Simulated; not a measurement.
# Neighbours in InBi, shell by shell

InBi, hexagonal, space group P6₃/mmc (No. 194); a = 4.182 Å and c = 7.899 Å. This is the relaxed structure, by PBEsol.

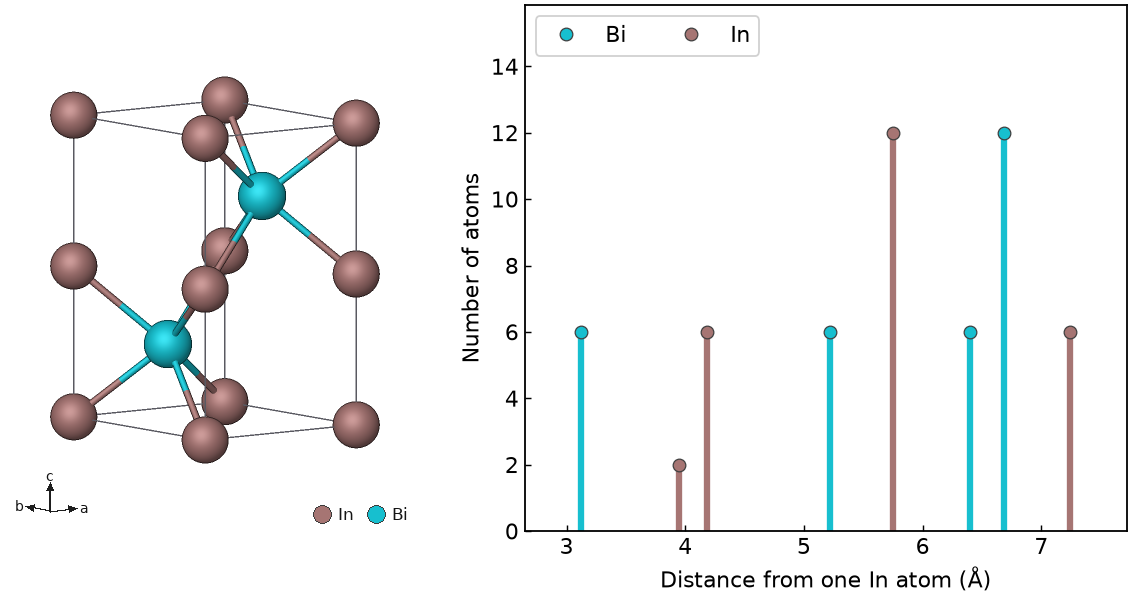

Counting outward from one In, the atoms come in shells: 6 Bi at 3.12 Å, 2 In at 3.95 Å, 6 In at 4.18 Å and 6 Bi at 5.22 Å. A pair distribution function has its peaks at these distances, each broadened by the atoms' motion. The nearest other In atoms lie 3.95 Å away, 1.27 times as far as the first shell.

| distance (Å) | element | atoms |
| --- | --- | --- |
| 3.119 | Bi | 6 |
| 3.950 | In | 2 |
| 4.182 | In | 6 |
| 5.217 | Bi | 6 |
| 5.752 | In | 12 |
| 6.397 | Bi | 6 |
| 6.686 | Bi | 12 |
| 7.243 | In | 6 |

The structure was constructed for the calculation and doesn't come from an experiment.

Cost of the run (cell relaxation, PBEsol, InBi, 4 atoms, k-mesh 12×12×6, cutoff 420 eV): 8.5 s of wall time on 4 threads of Intel Xeon 6975P-C (Granite Rapids), shared host.
